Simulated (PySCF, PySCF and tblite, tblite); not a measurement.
# C4H10S2: a path driven as rotation about a bond, and NMR exchange

How fast is rotation about a bond in C4H10S2 (`CC(C)CSS`), and when do the exchanging lines merge?

Programs: PySCF 2.14.0 with density-fitted response routines of our own, and tblite 0.8.0. All values are computed, except where a source is named. Atoms count from 0 throughout.

## 1. The molecule as given

16 atoms, charge 0, multiplicity 1; geometry from: force field or distance geometry start.

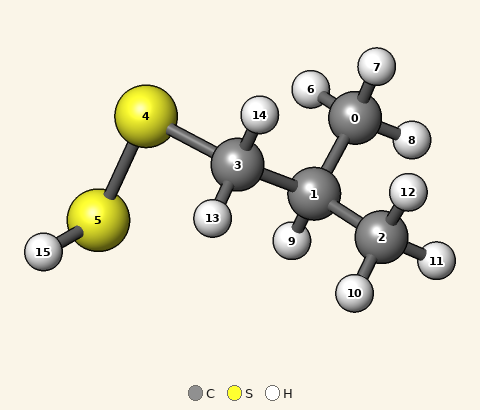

The starting geometry (carbon grey, sulfur yellow, hydrogen white), atoms numbered.

## 2. GFN2-xTB relaxation, start minimum

Job settings and geometry (Å):

```
{"job": {"xc": "GFN2-xTB", "basis": "xTB", "kind": "relax"}, "charge": 0, "multiplicity": 1}
C     -1.122300    -1.129100     0.516700
C     -0.372400    -0.048000    -0.272200
C     -1.310000     1.091200    -0.613200
C      0.835200     0.512300     0.509300
S      2.137100    -0.718900     0.919300
S      2.902600    -1.188900    -0.936400
H     -0.513500    -2.010000     0.687700
H     -1.459600    -0.742900     1.493600
H     -2.011200    -1.455800    -0.038000
H     -0.029600    -0.492400    -1.202900
H     -0.808300     1.854600    -1.214400
H     -2.171800     0.726400    -1.202600
H     -1.718500     1.578800     0.294400
H      1.307500     1.329300    -0.034300
H      0.490500     0.929500     1.474600
H      3.836500    -0.227200    -1.026200
```

Run with:

```
$ OMP_NUM_THREADS=1 python ens_run.py task.json out
```

The driver reads the study from task.json and runs its stages one after another.

The program printed:

```text
step      E/eV     max force
  0    -548.91887    0.964
  1    -548.95143    0.289
  2    -548.95962    0.207
  3    -548.96571    0.170
  4    -548.96956    0.146
  5    -548.97193    0.122
  6    -548.97367    0.108
  7    -548.97499    0.117
  8    -548.97601    0.114
  9    -548.97689    0.088
 10    -548.97773    0.091
 11    -548.97850    0.095
 12    -548.97926    0.103
 13    -548.98005    0.088
 14    -548.98080    0.080
 15    -548.98139    0.065
 16    -548.98185    0.055
 17    -548.98222    0.052
 18    -548.98252    0.040
 19    -548.98275    0.037
 20    -548.98292    0.030
 21    -548.98306    0.028
 22    -548.98321    0.033
 23    -548.98335    0.033
 24    -548.98349    0.040
 25    -548.98362    0.045
 26    -548.98375    0.037
 27    -548.98387    0.026
 28    -548.98401    0.030
 29    -548.98417    0.041
 30    -548.98434    0.038
 31    -548.98449    0.034
 32    -548.98461    0.030
 33    -548.98474    0.028
 34    -548.98489    0.036
 35    -548.98502    0.026
 36    -548.98510    0.023
 37    -548.98516    0.020
 38    -548.98525    0.032
 39    -548.98536    0.039
 40    -548.98548    0.031
 41    -548.98557    0.019
 42    -548.98563    0.018
 43    -548.98569    0.024
 44    -548.98574    0.023
 45    -548.98579    0.016
 46    -548.98581    0.014
 47    -548.98584    0.013
 48    -548.98586    0.014
 49    -548.98588    0.010
 50    -548.98589    0.012
 51    -548.98591    0.011
 52    -548.98592    0.012
 53    -548.98595    0.015
 54    -548.98598    0.015
 55    -548.98603    0.014
 56    -548.98607    0.018
 57    -548.98612    0.019
 58    -548.98616    0.015
 59    -548.98619    0.012
 60    -548.98621    0.009
 61    -548.98622    0.008
 62    -548.98623    0.009
 63    -548.98624    0.008
 64    -548.98624    0.005
 65    -548.98625    0.004
 66    -548.98625    0.004
 67    -548.98626    0.007
 68    -548.98627    0.008
 69    -548.98628    0.011
 70    -548.98630    0.009
 71    -548.98631    0.005
 72    -548.98631    0.005
 73    -548.98631    0.005
 74    -548.98632    0.006
 75    -548.98632    0.005
 76    -548.98633    0.005
 77    -548.98633    0.005
 78    -548.98633    0.004
 79    -548.98634    0.007
 80    -548.98634    0.009
 81    -548.98635    0.007
 82    -548.98635    0.006
 83    -548.98636    0.006
 84    -548.98637    0.007
 85    -548.98637    0.008
 86    -548.98638    0.005
 87    -548.98638    0.002
```

Relaxing gained 0.068 eV and moved the atoms by 0.08 Å on average (rms).

## 3. Relaxed scan, rotation

Job settings and geometry (Å):

```
{"job": {"xc": "GFN2-xTB", "basis": "xTB", "coordinate": [["t", [0, 1, 3, 4], 0.1111111111111111], ["t", [0, 1, 3, 13], 0.1111111111111111], ["t", [0, 1, 3, 14], 0.1111111111111111], ["t", [2, 1, 3, 4], 0.1111111111111111], ["t", [2, 1, 3, 13], 0.1111111111111111], ["t", [2, 1, 3, 14], 0.1111111111111111], ["t", [9, 1, 3, 4], 0.1111111111111111], ["t", [9, 1, 3, 13], 0.1111111111111111], ["t", [9, 1, 3, 14], 0.1111111111111111]], "kind": "drive"}, "charge": 0, "multiplicity": 1}
C     -1.110668    -1.113339     0.531242
C     -0.369231    -0.041708    -0.261263
C     -1.307780     1.103485    -0.635711
C      0.806020     0.507313     0.537697
S      2.101080    -0.744412     0.864233
S      2.798182    -1.147565    -1.006626
H     -0.434020    -1.915936     0.815862
H     -1.539606    -0.686999     1.436158
H     -1.913845    -1.537607    -0.065870
H      0.021158    -0.489519    -1.183259
H     -0.789124     1.852648    -1.229965
H     -2.145091     0.725061    -1.216439
H     -1.698434     1.582288     0.259887
H      1.281751     1.344176     0.025449
H      0.493135     0.826721     1.531517
H      3.798876    -0.255663    -1.047571
```

The program printed:

```text
point  coordinate     E/eV
  0    -38.100     -548.96603
  1    -23.200     -548.92265
  2     -8.000     -548.89034
  3      7.300     -548.88764
  4     22.200     -548.89452
  5     37.400     -548.92641
  6     52.200     -548.94409
  7     66.900     -548.93090
```

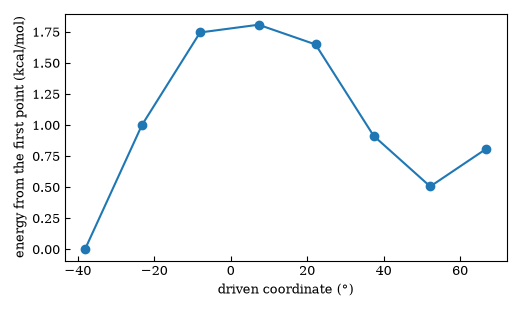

Energy along the scan.

## 4. Nudged elastic band, leg 1

Job settings and geometry (Å):

```
{"job": {"xc": "GFN2-xTB", "basis": "xTB", "kind": "neb"}, "charge": 0, "multiplicity": 1}
C     -1.110668    -1.113339     0.531242
C     -0.369231    -0.041708    -0.261263
C     -1.307780     1.103485    -0.635711
C      0.806020     0.507313     0.537697
S      2.101080    -0.744412     0.864233
S      2.798182    -1.147565    -1.006626
H     -0.434020    -1.915936     0.815862
H     -1.539606    -0.686999     1.436158
H     -1.913845    -1.537607    -0.065870
H      0.021158    -0.489519    -1.183259
H     -0.789124     1.852648    -1.229965
H     -2.145091     0.725061    -1.216439
H     -1.698434     1.582288     0.259887
H      1.281751     1.344176     0.025449
H      0.493135     0.826721     1.531517
H      3.798876    -0.255663    -1.047571
```

The program printed:

```text
image   E - E0 / eV
  0       0.0000
  1       0.0348
  2       0.0871
  3       0.0976
  4       0.0937
  5       0.0633
  6       0.0402
```

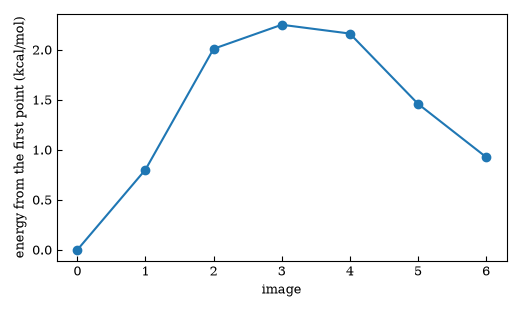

Energy along the band.

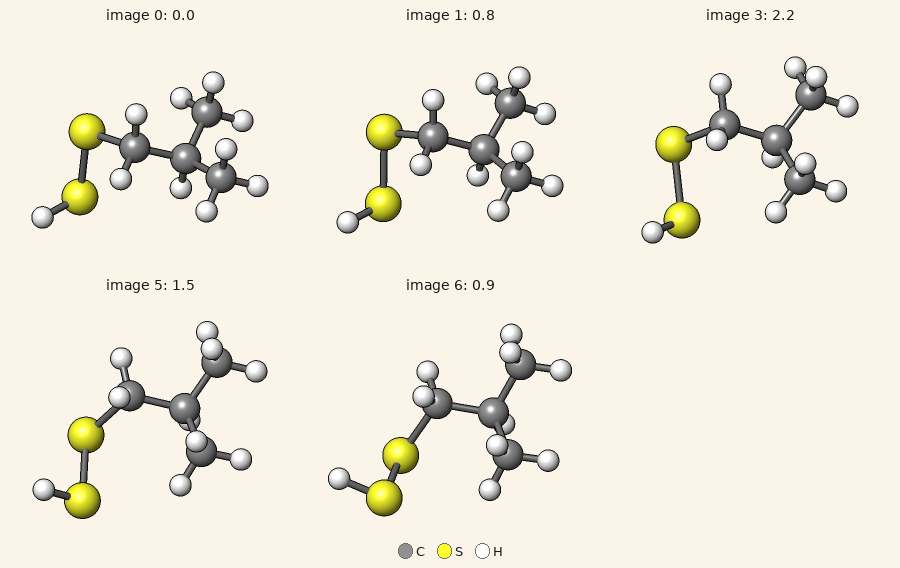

Images along the band, with energies in kcal/mol.

## 5. Saddle search, leg 1

Job settings and geometry (Å):

```
{"job": {"xc": "GFN2-xTB", "basis": "xTB", "kind": "saddle"}, "charge": 0, "multiplicity": 1}
C     -1.490774    -0.880749     0.824732
C     -0.353779    -0.330618    -0.033137
C     -0.840920     0.844260    -0.879054
C      0.833608     0.090406     0.840303
S      2.409929    -0.717470     0.375190
S      2.647928    -0.155846    -1.567665
H     -1.159005    -1.741915     1.400045
H     -1.851255    -0.118865     1.513732
H     -2.318542    -1.190951     0.191849
H     -0.024708    -1.127205    -0.710540
H     -0.041331     1.225248    -1.509965
H     -1.659368     0.529874    -1.522166
H     -1.197835     1.650211    -0.239886
H      0.997119     1.167496     0.811843
H      0.701217    -0.215536     1.877460
H      3.347716     0.971661    -1.372740
```

The program printed:

```text
step      E/eV     max force
  0    -548.88882   0.0249
  1    -548.88888   0.0355
  2    -548.88812   0.0688
  3    -548.88880   0.0187
  4    -548.88843   0.0193
  5    -548.88842   0.0085
  6    -548.88842   0.0000
lowest wavenumbers (cm-1): -55.1 51.7 151.4 224.5 234.4 256.0
```

Point group C1; 1 imaginary mode, 55i cm⁻¹, carried by C2, C0, S5, C3. Steps downhill from it reached both ends.

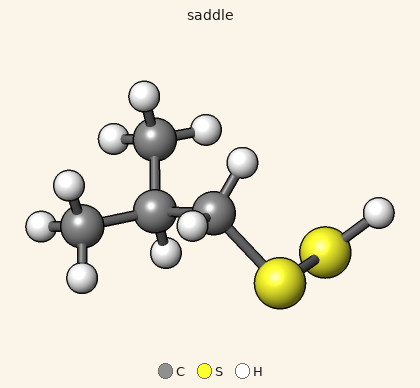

The saddle point.

## 6. Shieldings, start: CAM-B3LYP/pcSseg-1

Job settings and geometry (Å):

```
{"job": {"kind": "nmr", "xc": "CAM-B3LYP", "basis": "pcSseg-1", "pop": false}, "charge": 0, "multiplicity": 1}
C     -1.110668    -1.113339     0.531242
C     -0.369231    -0.041708    -0.261263
C     -1.307780     1.103485    -0.635711
C      0.806020     0.507313     0.537697
S      2.101080    -0.744412     0.864233
S      2.798182    -1.147565    -1.006626
H     -0.434020    -1.915936     0.815862
H     -1.539606    -0.686999     1.436158
H     -1.913845    -1.537607    -0.065870
H      0.021158    -0.489519    -1.183259
H     -0.789124     1.852648    -1.229965
H     -2.145091     0.725061    -1.216439
H     -1.698434     1.582288     0.259887
H      1.281751     1.344176     0.025449
H      0.493135     0.826721     1.531517
H      3.798876    -0.255663    -1.047571
```

The program printed:

```text
coarse grid: 13792 points
cycle   1  E = -954.6247015155  dE =  6.090e-01  |g| = 3.123e-01  |ddm| = 3.467e+00
cycle   2  E = -954.6427865275  dE = -1.809e-02  |g| = 2.215e-01  |ddm| = 5.137e-01
cycle   3  E = -954.6548890432  dE = -1.210e-02  |g| = 3.611e-02  |ddm| = 2.041e-01
cycle   4  E = -954.6552240886  dE = -3.350e-04  |g| = 1.056e-02  |ddm| = 4.799e-02
cycle   5  E = -954.6552534923  dE = -2.940e-05  |g| = 3.086e-03  |ddm| = 1.440e-02
cycle   6  E = -954.6552556969  dE = -2.205e-06  |g| = 7.711e-04  |ddm| = 3.880e-03
final grid: 122048 points
cycle   7  E = -954.7039297578  dE = -2.515e-05  |g| = 3.695e-03  |ddm| = 1.315e-02
cycle   8  E = -954.7039304203  dE = -6.625e-07  |g| = 3.305e-03  |ddm| = 5.425e-03
cycle   9  E = -954.7039331154  dE = -2.695e-06  |g| = 2.560e-04  |ddm| = 2.714e-03
cycle  10  E = -954.7039331283  dE = -1.293e-08  |g| = 1.364e-04  |ddm| = 4.191e-04
cycle  11  E = -954.7039331327  dE = -4.427e-09  |g| = 2.392e-05  |ddm| = 1.492e-04
cycle  12  E = -954.7039331329  dE = -1.489e-10  |g| = 5.316e-06  |ddm| = 3.017e-05
converged SCF energy = -954.7039331329

GIAO shielding tensors (ppm)
atom      isotropic    diamagn.    paramagn.     s11        s22        s33       span
  0 C      163.413     246.421     -83.008    148.407    156.258    185.574     37.167
  1 C      155.979     244.891     -88.912    145.153    159.248    163.535     18.382
  2 C      160.372     245.913     -85.540    142.851    151.678    186.588     43.737
  3 C      128.950     249.425    -120.475    115.241    122.227    149.382     34.140
  4 S      490.409    1055.254    -564.845    293.245    478.727    699.254    406.009
  5 S      561.791    1055.484    -493.693    419.828    465.536    800.009    380.181
  6 H       29.694      29.873      -0.179     23.608     30.878     34.594     10.986
  7 H       31.488      30.752       0.737     28.229     28.665     37.571      9.343
  8 H       30.850      30.026       0.824     26.756     27.998     37.796     11.040
  9 H       29.817      31.778      -1.961     25.334     29.664     34.455      9.121
 10 H       30.744      30.279       0.465     26.079     28.706     37.447     11.368
 11 H       30.484      29.748       0.736     25.995     28.003     37.452     11.457
 12 H       31.074      30.493       0.581     27.529     28.834     36.859      9.330
 13 H       29.367      32.076      -2.709     23.280     30.707     34.113     10.833
 14 H       30.069      31.753      -1.684     25.340     29.245     35.622     10.281
 15 H       28.683      29.616      -0.934     20.010     25.838     40.200     20.189
```

Wall time 24 s (1 thread of Arm Neoverse V1, shared host); peak memory 0.81 GiB.

Key values: HOMO -8.26 eV, LUMO 0.78 eV; dipole 1.86 D.

(Continued in part 2 of 2.)
